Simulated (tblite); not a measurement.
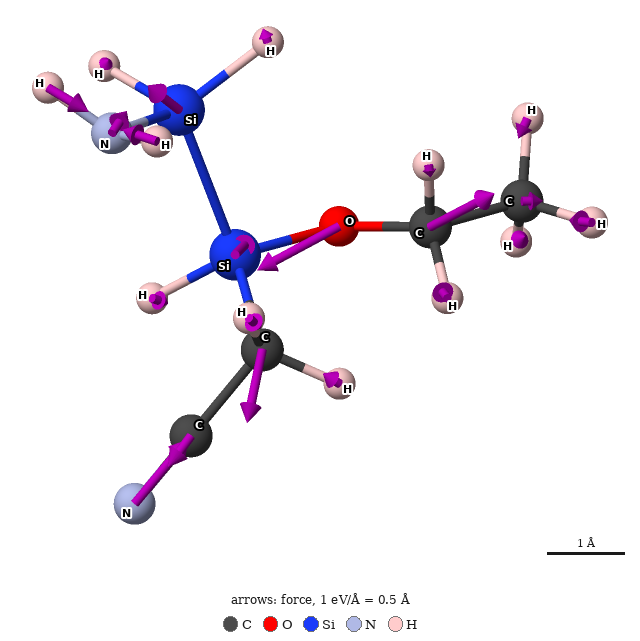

Starting geometry of C4H12N2OSi2 with the computed forces as purple arrows. Style: ball-and-stick. Shown at a tilt.

These are results of tblite, GFN2-xTB geometry optimisation, gas phase, not measurements. 

Is this structure relaxed? If not, where do the atoms go?

It isn't relaxed: the largest force vector, on a C atom, is 2.51 eV/Å. The final displacements have little in common with the starting forces (cosine between the two patterns 0.21). After 247 geometry steps the energy has fallen by 26.1 kcal/mol. The largest move after the best rigid fit is that of an H atom, 2.32 Å. Largest moves by element: H 2.32 Å, N 1.95 Å, O 1.77 Å, C 0.94 Å, Si 0.77 Å. Some distances before and after: O–Si 1.704 → 1.628 Å, Si–Si 2.234 → 2.303 Å, N–Si 1.780 → 1.716 Å, C–C 1.469 → 1.418 Å. Among the angles between lasting bonds that change: O–Si–C 113.6° → 98.5°, C–O–Si 115.8° → 127.8°, O–C–H 115.3° → 106.5°. Among other motions, groups turn about O–Si by about 140°, C–O by about 120°, C–Si by about 70°. The run took 4.3 s on 1 thread of Arm Neoverse N1, with other jobs on the host.
